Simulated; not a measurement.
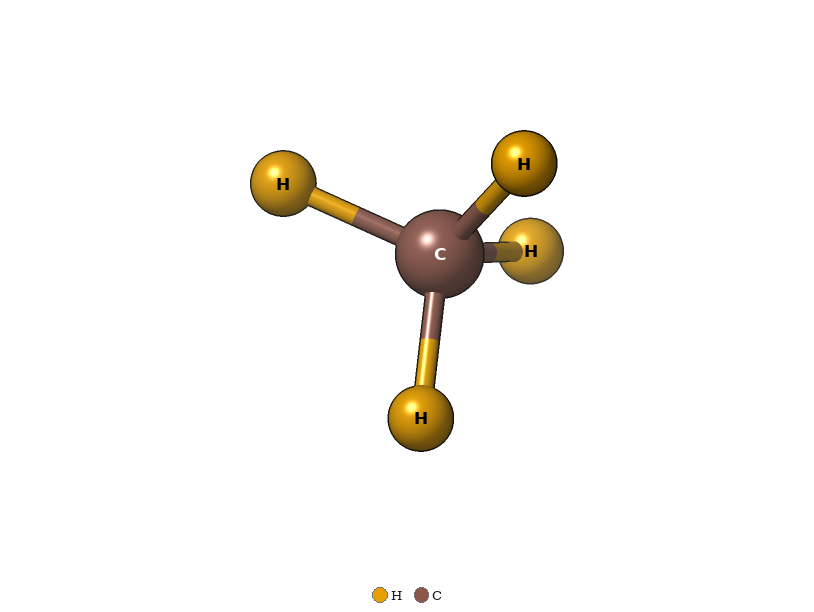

A ball-and-stick model of a molecule. Every bond is drawn as one stick, whatever its order.

Computed geometry: PBE0-D4/def2-TZVP optimisation.

> Count the atoms of each element.

CH₄, 5 atoms: 1 carbon and 4 hydrogen.

> How many sets of symmetry-equivalent atoms are there?

2: 4 H, 1 C.

> Give the symmetry (Schoenflies symbol).

Td.

> How many bonds of each kind are drawn?

4 C–H. Sticks follow a distance rule.

More results for the same structure follow; atom numbers are the same in all pictures, views and colours differ.

### Shape

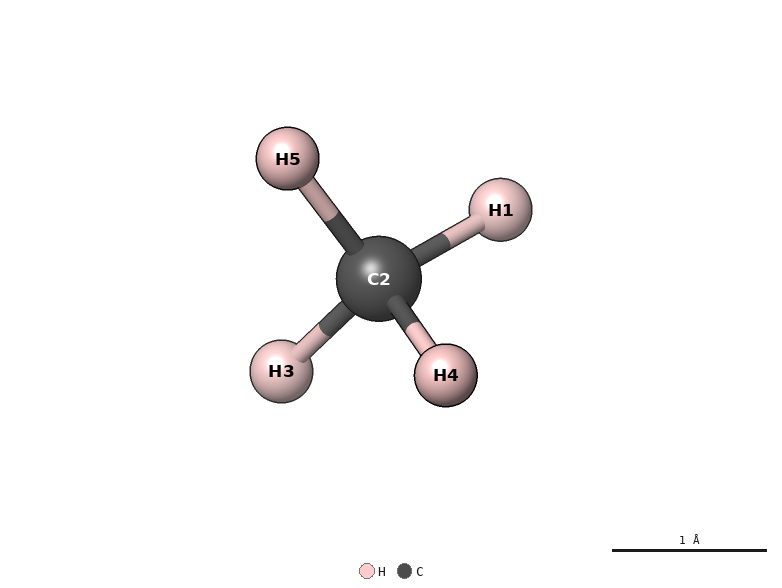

> Describe the coordination of atom 2.

C2 has 4 neighbours (H1 at 1.09, H3 at 1.09, H4 at 1.09, H5 at 1.09 Å); the arrangement is tetrahedral.

### Vibrations

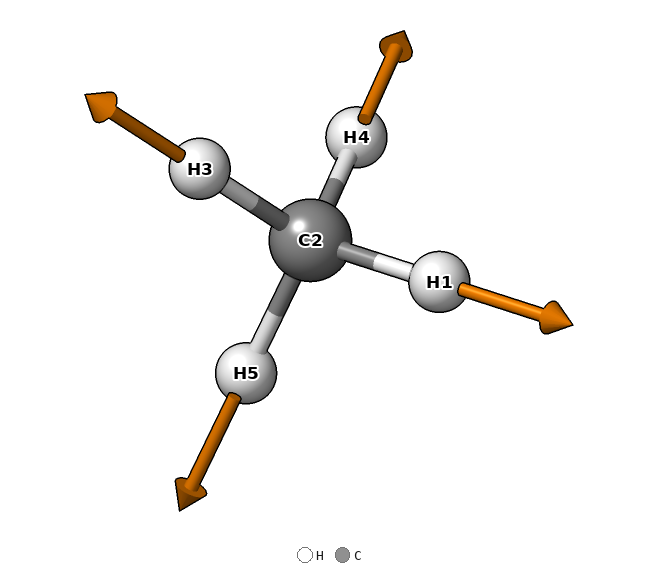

The arrows show one normal mode. Harmonic vibrations computed with RKS PBE0-D4/def2-TZVP at a stationary point of the same level.

> What kind of motion is it?

Mostly in-phase stretching of 4 C–H bonds.

> Estimate its harmonic wavenumber.

3047 cm⁻¹; it is mode 6 of 9 counted from the lowest.

### Charges

The questions are on Mulliken charges. Method: RKS PBE0-D4/def2-TZVP.

List the Mulliken charges.

```tsv
atom	value (e)
H1	0.13
C2	−0.53
H3	0.13
H4	0.13
H5	0.13
```

### Electronic properties

Method: RKS PBE0-D4/def2-TZVPP.

> Estimate the HOMO–LUMO gap.

12.68 eV.

> What is the HOMO energy (Kohn–Sham orbital)?

−10.98 eV.

Mulliken values depend strongly on the basis set and can even reverse the polarity of a bond.

Wall-clock times with 5 atoms in the input: PBE0-D4/def2-TZVPP, 0.86 s; PBE0-D4/def2-TZVP relaxation, 2.2 s; PBE0-D4/def2-TZVP vibrational analysis, 13 s. They ran on 4 threads of AMD EPYC. Launch command: `dft run in.yaml --threads 4 --pin off --events-out ev --progress --plain --max-ram 9574MiB`. The times give a sense of scale, and aren't a controlled comparison. The hosts were shared, and the program was a development build.
